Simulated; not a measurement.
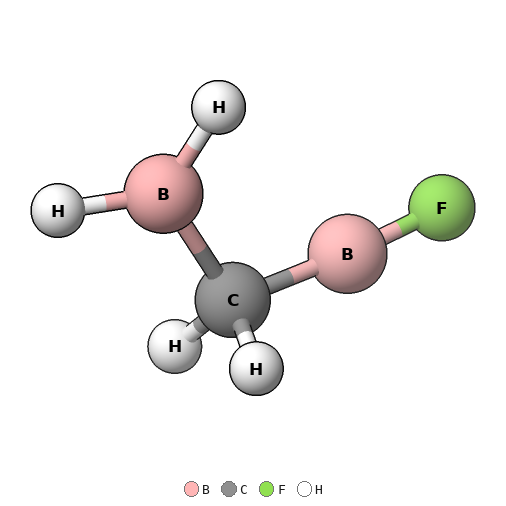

Charge +1, singlet. The geometry was computed by an optimisation with PBE0-D4/def2-TZVP. No frequency run is at hand to confirm it as a minimum. Properties computed with RKS B3LYP-D4/def2-TZVPP.

**What is the dispersion correction?**

−14.5 kJ/mol.

A run of the B3LYP-D4/def2-TZVPP calculation behind this (8 atoms in its input) needed 2.6 s (wall time) on 2 threads of Arm Neoverse V1. The host was shared, so the time is rough. The program was a development build.
